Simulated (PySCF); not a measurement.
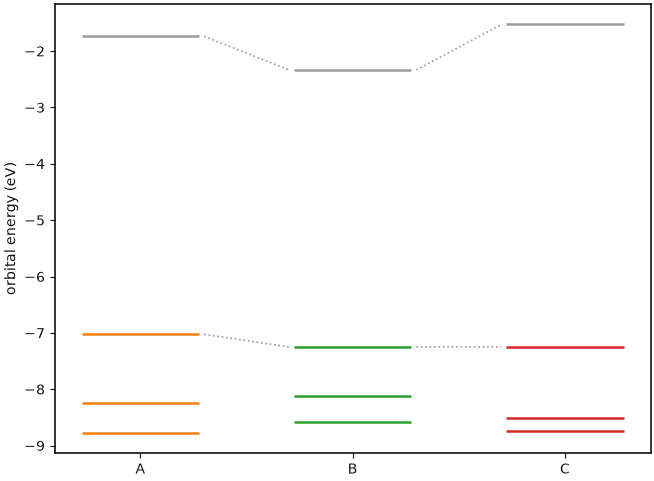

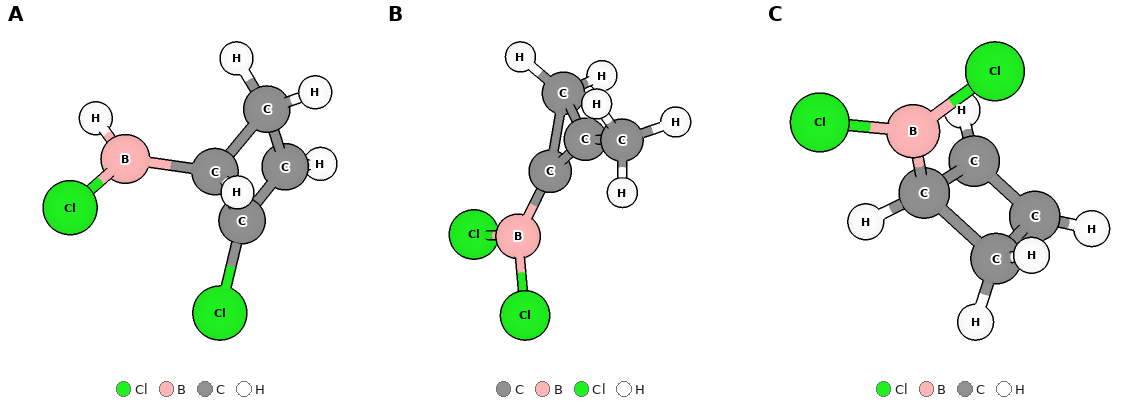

Related molecules: A is C₄H₅BCl₂, SMILES ClB[C@@H]1CC=C1Cl; B is C₄H₅BCl₂, SMILES CC1=C(B(Cl)Cl)C1; C is C₄H₅BCl₂, SMILES ClB(Cl)[C@H]1C=CC1. Frontier orbital energies, B3LYP/def2-SVPD in PySCF, at a GFN2-xTB geometry (no frequency check); drawn are at most three filled levels and, in grey, the LUMO with any level within 0.03 eV of it; dotted lines join the HOMOs and the LUMOs.

### What does the change do to the frontier levels?

From A to B the HOMO falls by 0.22 eV and the LUMO falls by 0.60 eV, so the separation goes from 5.29 to 4.91 eV. From A to C the HOMO falls by 0.22 eV and the LUMO rises by 0.21 eV, so the separation goes from 5.29 to 5.72 eV.

Limits of at least one run: one conformer of a flexible molecule; the tight-binding geometry is rougher than a DFT one and adds to the error.

Run times: 3 timed runs behind this (TDDFT B3LYP/def2-SVPD; inputs of 12 atoms) took 32 to 38 s of wall time each, on one thread of Arm Neoverse V1. The hosts were shared with other jobs, which can slow a run.
